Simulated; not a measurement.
The input:

```
crystal:
  lattice:
    - [6.9851449952, 0.0, 0.0]
    - [-3.4925724976, 6.049313015, 0.0]
    - [0.0, 0.0, 6.3788440352]
  atoms:
    - { symbol: Sr, position: [0.0, 0.0, 0.5] }
    - { symbol: Ag, position: [0.0, 0.0, 0.0] }
    - { symbol: I, position: [0.5, 0.0, 0.5] }
    - { symbol: I, position: [0.0, 0.5, 0.5] }
    - { symbol: I, position: [0.5, 0.5, 0.5] }
basis:
  ecutwfc: 420
kpoints:
  mp_grid: { grid: [6, 6, 6] }
  band_path:
    path:
      - [[0.0, 0.0, 0.0], [0.5, 0.0, 0.0], [0.33333333, 0.33333333, 0.0], [0.0, 0.0, 0.0], [0.0, 0.0, 0.5], [0.5, 0.0, 0.5], [0.33333333, 0.33333333, 0.5], [0.0, 0.0, 0.5]]
      - [[0.5, 0.0, 0.5], [0.5, 0.0, 0.0]]
      - [[0.33333333, 0.33333333, 0.5], [0.33333333, 0.33333333, 0.0]]
    npoints: 14
hamiltonian:
  xc: pbe
scf:
  occupations: { method: gaussian, width: 0.1 }
  n_extra_bands: 12
output:
  forces: true
  stress: true
  eigenvalues: true
  populations: true
  dos: { projected: true, de: 0.02, nscf_kmesh: { grid: [8, 8, 8] } }
  bader: true
  write_density: true
  write_potential: true
  elf: true
  volumetric_format: npy
```

Launched with:
```bash
dft run input.yaml --threads 1 --pin off --max-ram 2560MiB --backend cpu --events-out ev --progress --plain --runs-dir out
```

Predict the main features of the band structure and density of states. The path is Γ–M–K–Γ–A–L–H–A|L–M|H–K.

A metal: 3 bands cross the Fermi level along this path. The last band that the electron count would fill rises to 0.50 eV above the Fermi level at A, leaving holes there, and the next band dips to 0.39 eV below it between M and K, holding electrons: an overlap of 0.89 eV. Bands cross the Fermi level on every line of the path. At Γ the nearest levels lie 0.56 eV below and 0.50 eV above the Fermi level.

The structure is an invented one, so it need not be a known or stable phase.

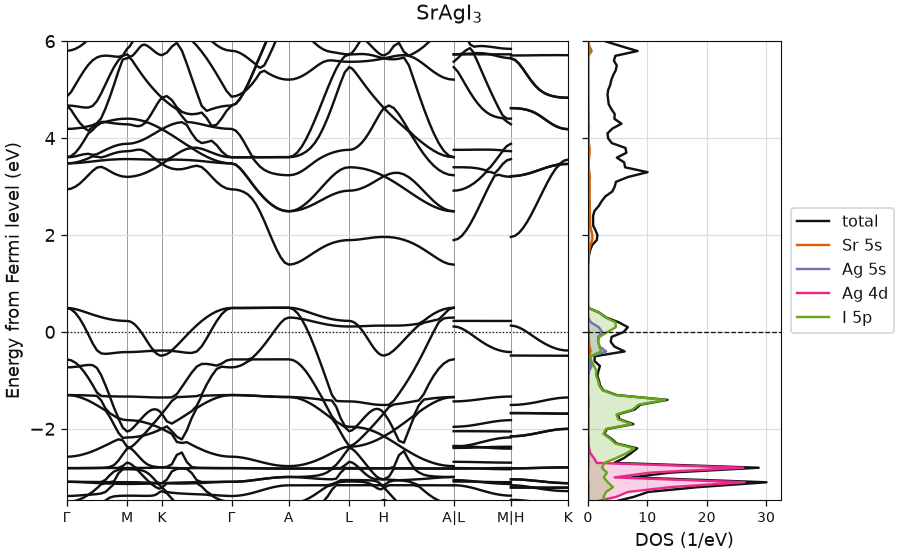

Band structure and density of states. Energies are counted from the Fermi level. The partial curves are projected on Löwdin-orthogonalised atomic shells; they sum to less than the total at higher energies, where shells without a projector contribute.

Run time: the PBE single point behind this (5 atoms in its input) took 1.9 min (wall time) on one thread of Intel Xeon Platinum 8259CL (Skylake/Cascade Lake), with a peak memory of 1.2 GiB. The host was shared, so the time is rough. The program was a development build.
